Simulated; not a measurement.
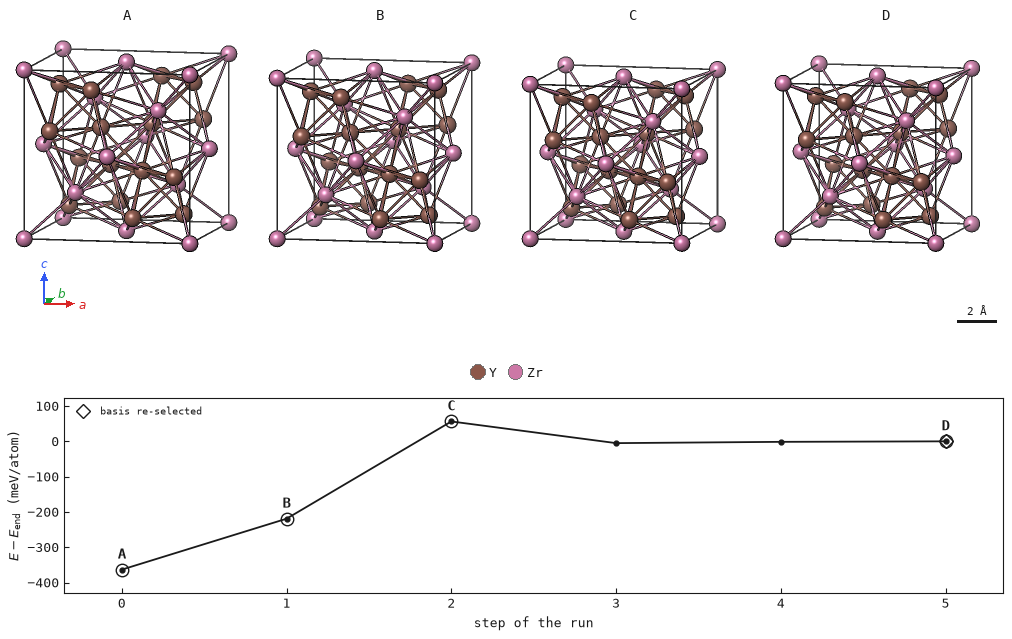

Frames of a relaxation of a crystal of Y2Zr (a generated structure, set up in Fd-3m), marked on the history of the run. The picture is a ball-and-stick view of the conventional cell (4 times the calculation's cell), seen slightly off an axis. Lengths and directions refer to the drawn axes.

The start is a swapped structure.

All numbers below come from an electronic-structure code, DFT, PAW plane waves, r2SCAN.

Input file:
```yaml
crystal:
  lattice:
    - [0.0, 4.421153, 4.421153]
    - [4.421153, 0.0, 4.421153]
    - [4.421153, 4.421153, 0.0]
  atoms:
    - { symbol: "Y", position: [0.625, 0.625, 0.625] }
    - { symbol: "Y", position: [0.125, 0.625, 0.625] }
    - { symbol: "Y", position: [0.625, 0.625, 0.125] }
    - { symbol: "Y", position: [0.625, 0.125, 0.625] }
    - { symbol: Zr, position: [0.0, 0.0, 0.0] }
    - { symbol: Zr, position: [0.25, 0.25, 0.25] }
  symmetry: { tolerance: 0.0003 }
kpoints:
  mp_grid: { grid: [7, 7, 7], shift: [0, 0, 0] }
magnetization:
  spin_polarized: false
scf:
  occupations: { method: gaussian, width: 0.207 }
  lower_state_search: "off"
hamiltonian:
  pseudopotentials: { kind: paw }
  xc: r2scan
basis:
  ecutwfc: 500
  fft_grid_basis: typed
relax:
  max_steps: 60
  cell: { p_target: 20.0 }
output:
  forces: true
  stress: true
  eigenvalues: true
  bader: true
  populations: true
  elf: true
  write_potential: true
  volumetric_format: npy
  dos:
    e_range: [-12, 8]
    de: 0.05
    projected: { site_lists: { "Y": ["Y"], Zr: [Zr] } }
checkpoint:
  read: saved_state
```

Launched with:
```bash
dft run input.yaml --threads 2 --pin off --max-ram 3584MiB --backend cpu --events-out ev --progress --plain --runs-dir out
```

Question: What happens along the run?

Answer: No atom moves by more than 0.005 Å relative to the cell. The volume changes by −21.8 %, with a = b = c 8.842 → 8.146 Å (−7.9 %). Some distances before and after: Zr5–Zr6 3.829 → 3.527 Å, Y1–Zr5 3.666 → 3.377 Å, Y1–Y2 3.126 → 2.880 Å. The space group stays Fd-3m (No. 227). After 4 accepted moves (5 points after the start) the energy has risen by 363 meV per atom. With the target pressure of 20 GPa, the enthalpy E + pV changes by −421 meV per atom. All forces vanish by symmetry, so only the cell relaxes. Pressure: 1.35 GPa at the start and 19.97 GPa at the end. The SCF was repeated once at an unchanged geometry on a basis and grid sized afresh for the cell, which shifted the energy by 1.4 meV per atom at most. From step 0 to 1: volume −13.9 %, energy +144 meV per atom. From step 1 to 2: volume −11.0 %, energy +275 meV per atom. From step 2 to 5: volume +2.0 %, energy −56.3 meV per atom.

```tsv
step	E − E(0), meV/atom	pressure, GPa	volume, Å³/atom	note
0	0.00	1.35	28.806	
1	144.22	11.23	24.795	
2	419.61	22.06	22.079	
3	358.23	19.87	22.550	
4	361.87	20.00	22.520	
5	363.31	19.97	22.520	same geometry, new basis
```

Timing: the run behind this (6 atoms in its input) took 59 s (wall time) on 2 threads (processor not recorded). The program was a development build.
